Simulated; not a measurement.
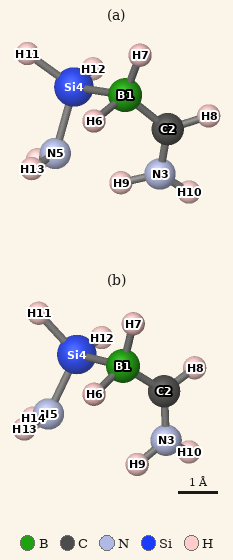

The structure of CH$_{9}$BN$_{2}$Si before (top) and after (bottom) a relaxation, at one scale.

A ball-and-stick model, seen at a tilt.

The start comes from PBE-D4/def2-SVP.

All numbers below come from RKS PBE0-D4/def2-TZVP.

Input file:
```yaml
crystal:
  periodic: [false, false, false]
  atoms:
    - {symbol: B, position_ang: [-1.302114, -0.219350, 0.601722]}
    - {symbol: C, position_ang: [-1.083176, -0.881760, -0.783181]}
    - {symbol: N, position_ang: [-0.302304, -0.412105, -1.747524]}
    - {symbol: Si, position_ang: [0.602838, 0.012185, 1.257303]}
    - {symbol: N, position_ang: [1.321685, 1.091577, -0.008778]}
    - {symbol: H, position_ang: [-1.473535, 1.006037, 0.519019]}
    - {symbol: H, position_ang: [-2.071625, -0.797511, 1.354978]}
    - {symbol: H, position_ang: [-1.541477, -1.862768, -1.028527]}
    - {symbol: H, position_ang: [0.363774, 0.357414, -1.461537]}
    - {symbol: H, position_ang: [-0.105032, -0.960677, -2.588362]}
    - {symbol: H, position_ang: [0.708586, 0.621432, 2.640644]}
    - {symbol: H, position_ang: [1.546479, -1.172866, 1.244098]}
    - {symbol: H, position_ang: [0.974934, 2.057853, 0.053783]}
    - {symbol: H, position_ang: [2.348068, 1.131339, -0.024837]}
basis:
  gaussian: {orbitals: def2-TZVP}
hamiltonian: {xc: pbe0, dispersion: d4}
relax: {f_tol: 0.005, max_steps: 150}
```

Run as
```bash
dft run in.yaml --threads 4 --pin off --events-out ev --progress --plain --max-ram 10444MiB
```

> Describe what moved and what it gained.

H9 moves most after the best rigid fit: 0.87 Å. Largest moves by element: H 0.87 Å, N 0.22 Å, B 0.19 Å, C 0.15 Å, Si 0.10 Å. Some distances before and after: Si4–N5 1.812 → 1.742 Å, N3–H9 1.057 → 1.008 Å, B1–C2 1.551 → 1.508 Å, B1–H6 1.240 → 1.214 Å. Bond angles that change, for instance: C2–B1–Si4 101.8° → 91.0°, Si4–B1–H7 116.5° → 107.0°, B1–Si4–H11 114.0° → 106.9°. Among other motions, groups turn about B1–C2 by about 25°. The energy falls by 0.136 eV in 16 accepted moves (17 points after the start). The largest force component goes from 0.64 to 0.0038 eV/Å. The line search rejected the trial step at point 8 of the run, counted from 0.

The PBE0-D4/def2-TZVP relaxation behind this (14 atoms in its input) took 70 s of wall time on 4 threads of Arm Neoverse V1. The host was shared with other jobs. The program was a development build.
